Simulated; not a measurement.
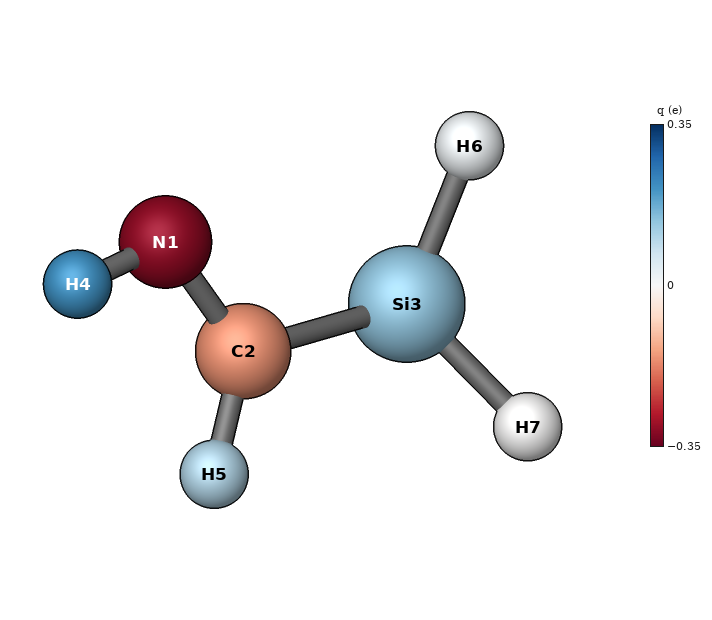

Atoms are coloured by their Mulliken charges. The species is neutral and a spin doublet. The computed structure is the end point of a PBE0-D4/def2-TZVP optimisation. No frequency run is at hand to confirm it as a minimum. Method: UKS PBE0-D4/def2-TZVP.

### Which atom carries the highest charge (most positive or least negative)?

H4 (0.21 e).

### And the lowest?

N1 (−0.31 e).

List the Mulliken charges.

| atom | value (e) |
| --- | --- |
| N1 | −0.31 |
| C2 | −0.16 |
| Si3 | 0.14 |
| H4 | 0.21 |
| H5 | 0.10 |
| H6 | 0.01 |
| H7 | 0.00 |

Mulliken values depend strongly on the basis set and can even reverse the polarity of a bond.

The PBE0-D4/def2-TZVP run behind this (7 atoms in its input) took 24 s of wall time on 2 threads of Arm Neoverse V2. The host was shared, so the time is rough. The program was a development build.
